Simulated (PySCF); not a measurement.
**CH$_{12}$OSi$_{4}$: density, localisation and related maps**

The calculation's input:

```
{"job": {"kind": "uv", "xc": "CAM-B3LYP", "basis": "def2-SVPD", "nstates": 8, "ntriplets": 3}, "charge": 0, "multiplicity": 1}
C      1.591276     1.596613    -0.712308
Si     2.125641    -0.141623    -0.168654
Si     0.439572    -1.026736     1.156400
O      0.847352    -2.534501     1.657257
Si    -1.683899    -1.046475     0.187961
Si    -2.503245     1.013175    -0.457122
H      0.662181     1.569886    -1.275841
H      1.432044     2.245769     0.144446
H      2.342433     2.064364    -1.341058
H      3.455017    -0.023393     0.454102
H      2.370159    -0.930118    -1.394314
H      0.395641    -0.403726     2.486813
H      0.920786    -3.275102     1.064604
H     -1.654257    -1.936703    -0.995449
H     -2.680234    -1.725131     1.037342
H     -2.168039     1.322846    -1.849897
H     -1.942561     2.100894     0.351800
H     -3.958627     1.136280    -0.357736
```

Launched as:

```sh
OMP_NUM_THREADS=1 python probes_run.py task.json out
```

Geometry: GFN2-xTB.

These are results of PySCF 2.14.0, CAM-B3LYP/def2-SVPD, SCF density, gas phase, not measurements.

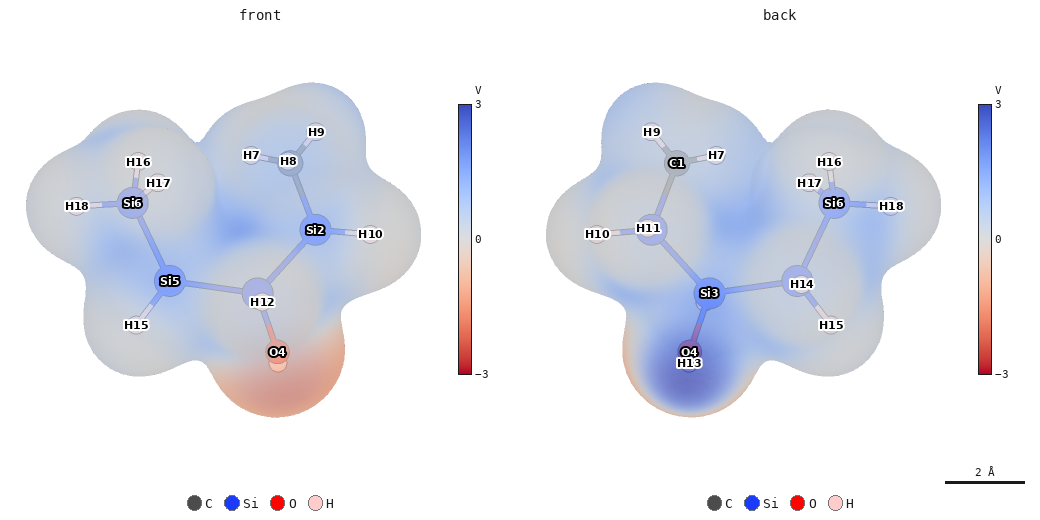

Figure 1. The electrostatic potential painted on the density surface at 0.002 e/bohr³, seen from the front and from behind; red is negative and blue positive.

Which sites attract a positive test charge, and which a negative one?

Answer. A positive charge is drawn to the negative regions and a negative charge to the positive ones. The most negative region (about −1.4 V) lies over O4, the most positive (about +2.5 V) over H13. O4 is a likely acceptor of a hydrogen bond.

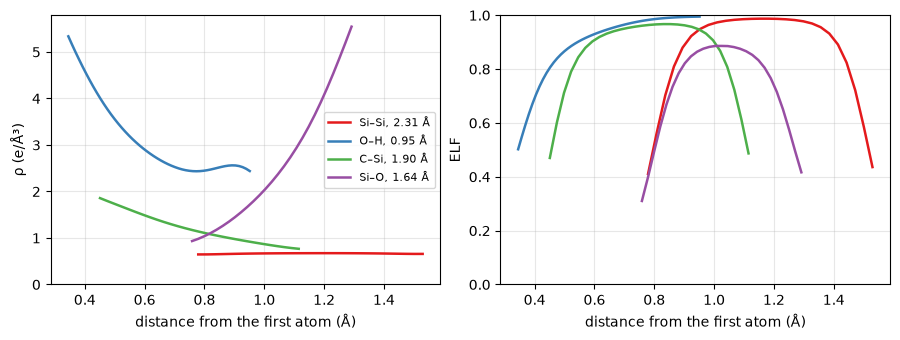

Figure 2. Electron density and electron localisation function along straight lines between neighbouring atoms. The curves leave out the atomic cores.

What kind of bonding do the profiles show?

Answer. Si–Si (2.31 Å): ρ is about 0.67 e/Å³ halfway; the ELF peaks at about 1 between the atoms, as expected for a covalent bond.
O–H (0.95 Å): ρ at the midpoint is about 3.8 e/Å³; the ELF climbs to about 1 towards the hydrogen, as it does in any bond to H; a covalent bond by its length.
C–Si (1.90 Å): ρ at the midpoint is about 0.92 e/Å³; the ELF peaks at about 0.95 between the atoms (localised, covalent bonding).
Si–O (1.64 Å): ρ at the midpoint is about 1.1 e/Å³; the ELF peaks at about 0.90 between the atoms, as expected for a polar covalent bond.

Run time: the TDDFT CAM-B3LYP/def2-SVPD run behind this (18 atoms in its input) needed 65 s (wall time) on one thread of Arm Neoverse V1, with a peak memory of 1.1 GiB. The host was shared with other jobs, which can slow a run.
